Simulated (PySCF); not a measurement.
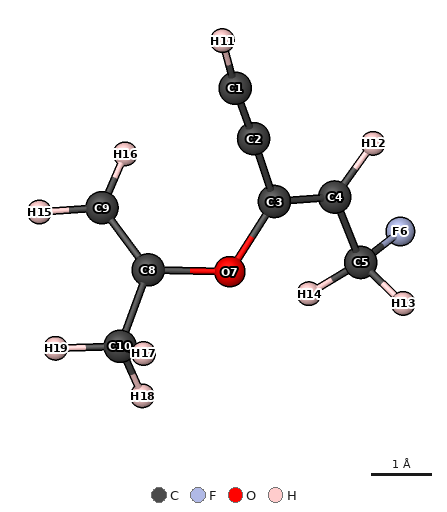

This is the input geometry for a relaxation of C₈H₉FO. The picture is a ball-and-stick view, seen at a tilt.

The start comes from GFN2-xTB. Its atoms were then displaced at random by about 0.01 Å.

These are results of PBE0-D3(BJ)/def2-SVP geometry optimisation, gas phase in PySCF, not measurements.

```xyz
19

C    -0.8936    2.7667    0.7330
C    -0.9441    1.6190    0.4531
C    -0.9670    0.2500    0.0739
C    -2.0092   -0.4987    0.2324
C    -2.1015   -1.9412   -0.1816
F    -3.0198   -2.6142    0.5875
O     0.1638   -0.2710   -0.5478
C     1.4338    0.0988   -0.1509
C     1.7222    0.5166    1.0930
C     2.4021   -0.1101   -1.2438
H    -0.9203    3.8064    0.9951
H    -2.9354   -0.0736    0.6563
H    -2.4494   -2.0340   -1.2250
H    -1.1465   -2.4257   -0.0307
H     2.7323    0.7498    1.3265
H     0.9864    0.6373    1.8562
H     2.1944    0.5965   -2.0687
H     2.3064   -1.1127   -1.6412
H     3.4146    0.0473   -0.8968
```

### What does the optimiser find from here?

F6 moves most after the best rigid fit: 0.62 Å. Largest moves by element: F 0.62 Å, H 0.50 Å, C 0.33 Å, O 0.27 Å. Near-neighbour distances that change, for instance: C3–C4 1.293 → 1.343 Å, C1–C2 1.182 → 1.212 Å, C9–H15 1.063 → 1.090 Å, C9–H16 1.067 → 1.091 Å. Among the angles between lasting bonds that change: H13–C5–H14 111.9° → 108.1°, C2–C1–H11 176.1° → 179.8°, C5–C4–H12 115.1° → 117.6°. Among other motions, groups turn about C3–O7 by about 20°. Over 13 geometry steps the energy falls by 6.25 kcal/mol. The run took 7.3 min on 1 thread of Arm Neoverse N1, with other jobs on the host.

The structure at the end:

```xyz
19

C    -1.0142    2.9476    0.5937
C    -0.9928    1.7670    0.3182
C    -0.9673    0.3750   -0.0138
C    -1.9851   -0.4604    0.2517
C    -1.9840   -1.9044   -0.1025
F    -2.5012   -2.6440    0.9348
O     0.1182   -0.0719   -0.7186
C     1.3741    0.0419   -0.1731
C     1.5978    0.2123    1.1326
C     2.4097   -0.0816   -1.2358
H    -1.0368    3.9940    0.8366
H    -2.8818   -0.0573    0.7280
H    -2.6137   -2.0846   -0.9941
H    -0.9636   -2.2513   -0.3287
H     2.6222    0.2921    1.4951
H     0.7851    0.2785    1.8578
H     2.3048    0.7365   -1.9657
H     2.2783   -1.0261   -1.7871
H     3.4193   -0.0560   -0.8083
```

The end point in the same view:

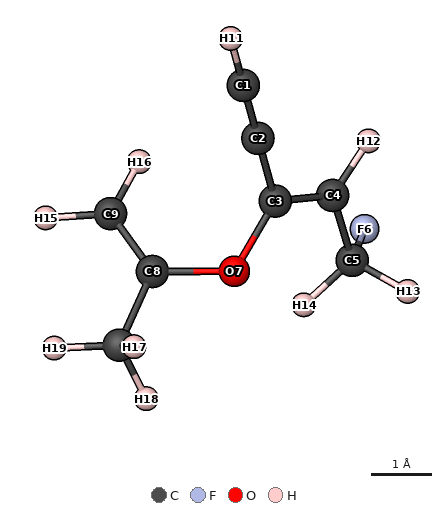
